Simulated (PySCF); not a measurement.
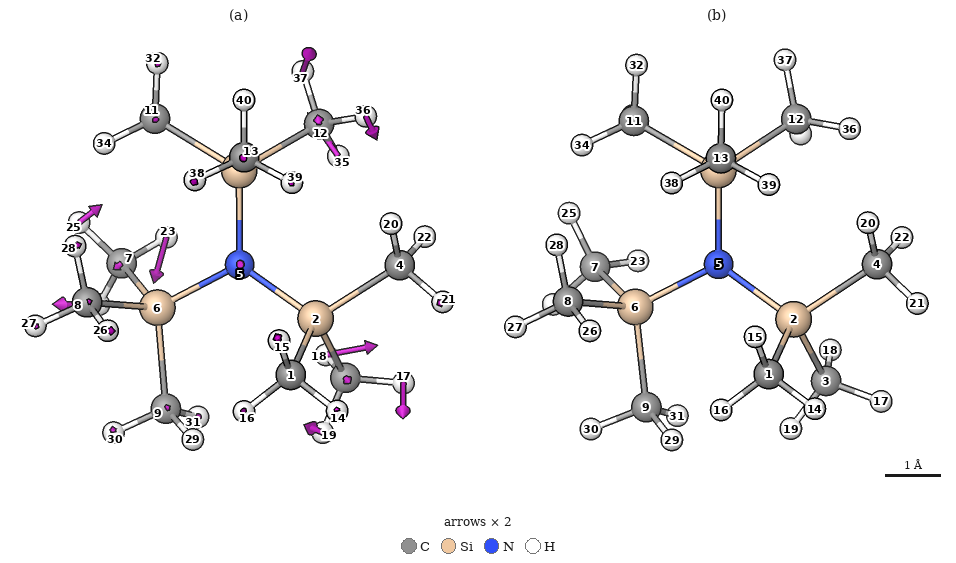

The structure of C9H27NSi3 before (left) and after (right) a relaxation, at one scale. The purple arrows give the displacements, 2 times their true length.

A ball-and-stick model, seen at a tilt.

The start comes from GFN2-xTB. Its atoms were then displaced at random by about 0.01 Å.

Method: PBE0-D3(BJ)/def2-SVP geometry optimisation, gas phase in PySCF. 

### Summarise the run.

After 16 geometry steps the energy has fallen by 0.364 eV. The largest moves after the best rigid fit, 0.52 Å, are those of H atoms. By element the largest moves are H 0.52 Å, C 0.11 Å, N 0.08 Å, Si 0.04 Å. Near-neighbour distances that change, for instance: C–Si 1.925 → 1.884 Å, C–H 1.064 → 1.102 Å, C–Si 1.901 → 1.886 Å, C–H 1.117 → 1.103 Å. Bond angles that change, for instance: Si–C–H 110.6° → 106.3°, H–C–H 103.3° → 107.3°, H–C–H 110.7° → 107.5°. Among other motions, groups turn about C–Si by about 25°, C–Si by about 25°, C–Si by about 25°. Cost: 14 min on 2 threads of Intel(R) Xeon(R) Platinum 8488C (shared host).
